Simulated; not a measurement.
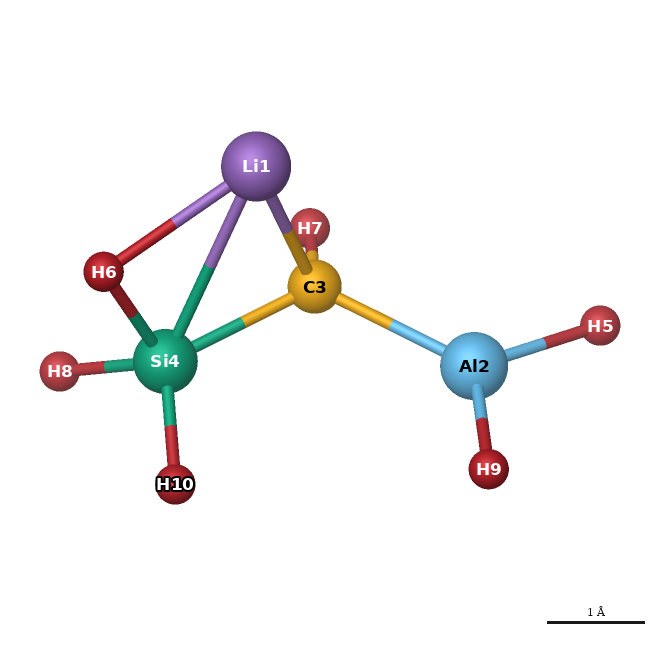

Orthographic view with a scale bar. The computed structure is the end point of a PBE0-D4/def2-TZVP optimisation. No frequency run is at hand to confirm it as a minimum.

Reconstruct the coordinates (Å) as seen: x to the right, y up, z towards the viewer, origin at the mean of the atomic positions.

```xyz
10
CH6AlLiSi
Li  -0.40   1.73   1.00
Al   1.87  -0.34  -0.16
C    0.21   0.48  -0.46
Si  -1.35  -0.29   0.02
H    3.18   0.08  -0.96
H   -1.99   0.64   1.10
H    0.16   1.09  -1.37
H   -2.45  -0.40  -0.98
H    2.02  -1.42   1.02
H   -1.24  -1.58   0.77
```

The PBE0-D4/def2-TZVP run behind this (10 atoms in its input) needed 26 s (wall time) on 2 threads of Arm Neoverse V1. The host was shared, so the time is rough. The program was a development build.
